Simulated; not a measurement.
# What a change does: single-point calculation on SrNbO3

System: SrNbO3 (R-3m, 5 atoms in the cell).
Method of the first run: DFT PBE, scalar-relativistic, plane waves, PAW, spin-polarised.

The structure was made by a generator, so it may or may not be a known phase. Text and figures count atoms from 1; the logs count them from 0 in places.

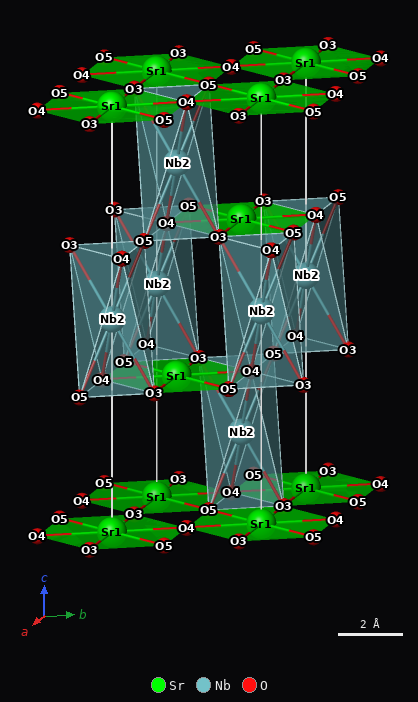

**Figure 1.** The input geometry (polyhedral view of the cell 3 times as large as that of the calculation, set on its symmetry axes, seen slightly off an axis; polyhedra are completed across the faces of the cell; atoms are numbered from 1 in the order of the input).

The input, the first run:
```yaml
crystal:
  lattice:
    - [2.3958885, 1.38326687, 4.57184188]
    - [-2.3958885, 1.38326687, 4.57184188]
    - [0.0, -2.76653374, 4.57184188]
  atoms:
    - { symbol: Sr, position: [0.0, 0.0, 0.0] }
    - { symbol: Nb, position: [0.5, 0.5, 0.5] }
    - { symbol: O, position: [0.5, 0.5, 0.0] }
    - { symbol: O, position: [0.0, 0.5, 0.5] }
    - { symbol: O, position: [0.5, 0.0, 0.5] }
basis:
  ecutwfc: 420
kpoints:
  mp_grid: { grid: [6, 6, 6] }
hamiltonian:
  xc: pbe
scf:
  occupations: { method: gaussian, width: 0.1 }
  lower_state_search: "off"
output:
  forces: true
  stress: true
  eigenvalues: true
  populations: true
magnetization:
  spin_polarized: true
```

Command:
```bash
dft run input.yaml --threads 1 --pin off --max-ram 2560MiB --backend cpu --events-out ev --progress --plain --runs-dir out
```

Hardware: 1 thread of Arm Neoverse V1, 24 GiB of memory available, shared host.

Output, shortened to warnings, some set-up lines, iterations and results (the first run):
```
Basis set: ecut = 420 eV, 1749 PW (Γ), exchange–correlation on 72×72×72 points (8 copies of the dense FFT grid, shifted against one another)
Symmetry: 12 space group operations
k-points: 32 of 216
Initial density: superposition of atomic densities (chi_scale 0.1, normalization cell, long waves kept (reshape's long-wave potential 0.02 eV rms))
[...]
SCF iter   1: F=—  HF=-9795.151255 eV  |F-HF|=—  |Δ(HF+E_count)|=         —  Δρ=5.88e-2 (↑5.88e-2 ↓5.88e-2)  dr2=1.35e1  dr2_m=0.00e0  M=0.000 μB ∫|m|=0.000 μB  β_m=0.30  …
SCF iter   2: F=—  HF=-9793.437674 eV  |F-HF|=—  |Δ(HF+E_count)|=    1.71e0  Δρ=2.93e-2 (↑2.93e-2 ↓2.93e-2)  dr2=8.81e0  dr2_m=0.00e0  M=0.000 μB ∫|m|=0.000 μB  β_m=0.29  …
SCF iter   3: F=—  HF=-9792.938706 eV  |F-HF|=—  |Δ(HF+E_count)|=   4.99e-1  Δρ=2.81e-2 (↑2.81e-2 ↓2.81e-2)  dr2=3.37e0  dr2_m=0.00e0  M=0.000 μB ∫|m|=0.000 μB  β_m=0.39  …
SCF iter   4: F=—  HF=-9788.273308 eV  |F-HF|=—  |Δ(HF+E_count)|=    4.67e0  Δρ=8.35e-2 (↑8.06e-2 ↓8.35e-2)  dr2=2.59e0  dr2_m=5.26e0  M=6.413 μB ∫|m|=6.413 μB  ethr=3.10e-3  …
SCF iter   5: F=—  HF=-9792.417850 eV  |F-HF|=—  |Δ(HF+E_count)|=         —  Δρ=2.47e-2 (↑2.14e-2 ↓2.47e-2)  dr2=7.96e-1  dr2_m=3.58e-1  M=4.563 μB ∫|m|=4.611 μB  β_m=0.39  …
[... 10 lines ...]
SCF iter  16: F=—  HF=-9792.534402 eV  |F-HF|=—  |Δ(HF+E_count)|=   1.93e-6  Δρ=2.31e-5 (↑2.31e-5 ↓1.22e-5)  dr2=6.98e-7  dr2_m=1.90e-7  M=3.216 μB ∫|m|=3.306 μB  β_m=0.99  …
SCF iter  17: F=—  HF=-9792.534403 eV  |F-HF|=—  |Δ(HF+E_count)|=   5.32e-7  Δρ=1.24e-5 (↑3.93e-6 ↓1.24e-5)  dr2=1.01e-7  dr2_m=4.08e-8  M=3.217 μB ∫|m|=3.307 μB  β_m=1.00  …
SCF iter  18: F=-9792.534403 eV  HF=-9792.534403 eV  |F-HF|=9.86e-9  |Δ(HF+E_count)|=   1.56e-8  Δρ=5.82e-6 (↑5.82e-6 ↓3.28e-6)  dr2=1.87e-8  dr2_m=1.36e-8  M=3.217 μB …
SCF iter  19: F=-9792.534403 eV  HF=-9792.534403 eV  |F-HF|=3.40e-9  |Δ(HF+E_count)|=   8.31e-9  Δρ=1.22e-6 (↑9.31e-7 ↓1.22e-6)  dr2=4.16e-9  dr2_m=2.33e-10  M=3.217 μB …
SCF 1 converged in 19 iterations: F = -9792.534403 eV  dr2 = 4.16e-9
SCF converged after 19 iterations
Magnetization: 3.2170 μB (22.1085 up, 18.8915 down)
Absolute magnetization: 3.3176 μB (∫|ρ↑−ρ↓|, with the PAW one-centre terms)
Spin contamination: 0.0225 ħ² per cell (⟨S²⟩ above its minimum at these occupations)
Per-site moments (μB) at R_I (Å): [(0.01867829564189721, 0.9883040060987719), (1.8195904748053384, 1.1021442507400283), (0.07956277260297501, 0.9883040060987719), (0.07956277260297509, 0.9883040060987719), (0.07956277260297501, 0.9883040060987719)]
Free energy (F): -9792.534403 eV
Harris-Foulkes:  -9792.534403 eV  (|F-HF|=3.40e-9)
Internal energy: -9792.518424 eV  (E = F + TS)
E sigma→0 (E₀):  -9792.526413 eV
Entropy (-TS):   -0.015979 eV (-3.196 meV/atom)
Fermi energy:    7.123534 eV
--- Per-component energies (eV) ---
  E_band       = -309.172176
  E_kinetic    = 1147.981799
  E_local      = -2962.315049  (includes V_loc(G=0)·N_el)
  E_nonlocal   = 470.613331
  E_hartree    = 967.573253
  E_xc         = -564.208640
  E_vxc        = -649.225568  (∫ρ·V_xc dr)
  E_paw        = -6239.360719  (= ΣΔE_a)
  E_vpaw       = -251.378948  (= ΣTr[D̂ρ^β])
  E_aug_tail   = 0.006940  (compensation charges beyond the density's cutoff)
  E_ewald      = -2612.809338
  E_smearing   = -0.015979  (= −TS)
  E_closure    = 0.000000  (closes the sum)
  Σ components = -9792.534403   (vs F -9792.534403, Δ=0.00e0)
--- Forces (eV/Å), atoms counted from 1 ---
  atom   1  Sr     0.00000000     0.00000000    -0.00000000
  atom   2  Nb     0.00000000     0.00000000     0.00000000
  atom   3  O      0.00000000    -0.00000000    -0.00000000
  atom   4  O      0.00000000    -0.00000000    -0.00000000
  atom   5  O      0.00000000     0.00000000     0.00000000
  max |Σ_I F_I| component: 7.69e-29 eV/Å
--- Stress (GPa, compression-positive) ---
        8.092776      -0.000000       0.000000
       -0.000000       8.092776       0.000000
        0.000000       0.000000     -32.582927
  P = ⅓ Tr σ = -5.4658 GPa (-54.658 kbar)
--- Löwdin populations: 5 sites ---
  site symbol       q [e]    m [muB]
     0     Sr      8.3028     0.0572
     1     Nb     12.2516     2.8864
     2      O      6.7015     0.0800
     3      O      6.7015     0.0800
     4      O      6.7015     0.0800
  spilling = 0.008321 (of n_electrons = 41.000000)
```

The input of the second run differs as follows (lines with − go, lines with + come):
```diff
-  populations: true
-magnetization:
-  spin_polarized: true
```

Predict how the results change.

With the same functional and potentials, the second run lies 131.6 meV per atom higher. The pressure goes from −5.47 to −8.48 GPa. The SCF takes 10 iterations against 19. On the same kind of shared host the second run took about 0.29 times as long. The two runs start from different initial densities, which also moves the count.

Output, shortened to warnings, some set-up lines, iterations and results (the second run):
```
Basis set: ecut = 420 eV, 1749 PW (Γ), exchange–correlation on 72×72×72 points (8 copies of the dense FFT grid, shifted against one another)
Symmetry: 12 space group operations
k-points: 32 of 216
Initial density: superposition of atomic densities (neutral atoms: chi_scale 0, normalization atom), corrected by the library's trained network
[...]
SCF iter   1: F=—  HF=-9791.933709 eV  |F-HF|=—  |Δ(HF+E_count)|=         —  Δρ=2.49e-2  dr2=8.00e-1  ethr=1.77e-3  ⟨swp⟩=6.9  Hψ=4312  notcnv=0
SCF iter   2: F=—  HF=-9791.913657 eV  |F-HF|=—  |Δ(HF+E_count)|=   2.01e-2  Δρ=2.84e-2  dr2=1.00e0  ethr=1.77e-3  ⟨swp⟩=1.8  Hψ=1154  notcnv=0  defer=3
SCF iter   3: F=—  HF=-9791.881085 eV  |F-HF|=—  |Δ(HF+E_count)|=   3.26e-2  Δρ=8.39e-3  dr2=1.05e-1  ethr=1.77e-3  ⟨swp⟩=1.0  Hψ=829  notcnv=0  defer=3
SCF iter   4: F=—  HF=-9791.877022 eV  |F-HF|=—  |Δ(HF+E_count)|=   4.06e-3  Δρ=3.28e-3  dr2=9.85e-3  ethr=2.57e-4  ⟨swp⟩=1.0  Hψ=965  notcnv=0  defer=3
SCF iter   5: F=—  HF=-9791.876646 eV  |F-HF|=—  |Δ(HF+E_count)|=   3.76e-4  Δρ=6.92e-4  dr2=6.31e-4  ethr=2.40e-5  ⟨swp⟩=1.1  Hψ=902  notcnv=0  defer=3
SCF iter   6: F=—  HF=-9791.876633 eV  |F-HF|=—  |Δ(HF+E_count)|=   1.31e-5  Δρ=5.76e-4  dr2=5.89e-4  ethr=1.54e-6  ⟨swp⟩=1.7  Hψ=929  notcnv=0  defer=3
SCF iter   7: F=—  HF=-9791.876618 eV  |F-HF|=—  |Δ(HF+E_count)|=   1.47e-5  Δρ=1.42e-4  dr2=3.04e-5  ethr=1.44e-6  ⟨swp⟩=1.0  Hψ=829  notcnv=0  defer=3
SCF iter   8: F=—  HF=-9791.876627 eV  |F-HF|=—  |Δ(HF+E_count)|=   8.93e-6  Δρ=1.53e-4  dr2=3.31e-5  ethr=7.41e-8  ⟨swp⟩=1.8  Hψ=914  notcnv=0  defer=3
SCF iter   9: F=—  HF=-9791.876626 eV  |F-HF|=—  |Δ(HF+E_count)|=   1.14e-6  Δρ=2.66e-5  dr2=1.03e-6  ethr=7.41e-8  ⟨swp⟩=1.0  Hψ=837  notcnv=0  defer=3
SCF iter  10: F=-9791.876626 eV  HF=-9791.876626 eV  |F-HF|=3.84e-9  |Δ(HF+E_count)|=   2.56e-8  Δρ=2.54e-6  dr2=4.45e-9  ethr=2.44e-10  ⟨swp⟩=4.4  Hψ=3349  notcnv=0
SCF 1 converged in 10 iterations: F = -9791.876626 eV  dr2 = 4.45e-9
SCF converged after 10 iterations
Free energy (F): -9791.876626 eV
Harris-Foulkes:  -9791.876626 eV  (|F-HF|=3.84e-9)
Internal energy: -9791.830553 eV  (E = F + TS)
E sigma→0 (E₀):  -9791.853589 eV
Entropy (-TS):   -0.046072 eV (-9.214 meV/atom)
Fermi energy:    7.068348 eV
--- Per-component energies (eV) ---
  E_band       = -316.330104
  E_kinetic    = 1143.605596
  E_local      = -2950.519179  (includes V_loc(G=0)·N_el)
  E_nonlocal   = 469.554169
  E_hartree    = 958.716872
  E_xc         = -561.860151
  E_vxc        = -646.116953  (∫ρ·V_xc dr)
  E_paw        = -6238.525449  (= ΣΔE_a)
  E_vpaw       = -250.293302  (= ΣTr[D̂ρ^β])
  E_aug_tail   = 0.006926  (compensation charges beyond the density's cutoff)
  E_ewald      = -2612.809338
  E_smearing   = -0.046072  (= −TS)
  E_closure    = -0.000000  (closes the sum)
  Σ components = -9791.876626   (vs F -9791.876626, Δ=0.00e0)
--- Forces (eV/Å), atoms counted from 1 ---
  atom   1  Sr    -0.00000000     0.00000000    -0.00000000
  atom   2  Nb     0.00000000     0.00000000     0.00000000
  atom   3  O      0.00000000    -0.00000000     0.00000000
  atom   4  O      0.00000000     0.00000000     0.00000000
  atom   5  O      0.00000000    -0.00000000     0.00000000
  max |Σ_I F_I| component: 5.74e-29 eV/Å
--- Stress (GPa, compression-positive) ---
        4.703313       0.000000       0.000000
        0.000000       4.703313       0.000000
        0.000000       0.000000     -34.840998
  P = ⅓ Tr σ = -8.4781 GPa (-84.781 kbar)
```

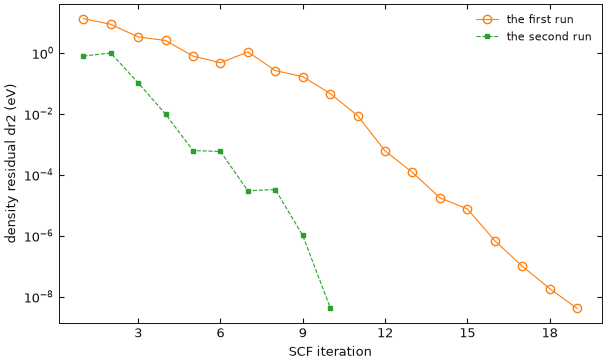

**Figure 2.** Convergence of the two runs: density residual dr2 against the SCF iteration. The first run takes 19 iterations in all, and the second run takes 10.

The two runs side by side:

| quantity | the first run | the second run |
| --- | --- | --- |
| outcome | converged | converged |
| free energy per atom (eV) | −1958.5069 | −1958.3753 |
| energy per atom, smearing taken to zero (eV) | −1958.5053 | −1958.3707 |
| gap on the mesh (eV) | 0.00 | 0.00 |
| net moment of the cell (μB) | 3.22 | – |
| absolute moment of the cell (μB) | 3.32 | – |
| pressure (GPa) | −5.47 | −8.48 |
| largest force (eV/Å) | 0.000 | 0.000 |
| SCF iterations | 19 | 10 |
| irreducible k-points | 32 | 32 |
| plane waves at Γ | 1749 | 1749 |
| wall time (shared host) | 18 s | 5.2 s |

For the first run: Warnings: spin is on but no starting moments are given. For the second run: The cell holds an odd number of electrons but the run has no spin polarisation, so it comes out as a metal.
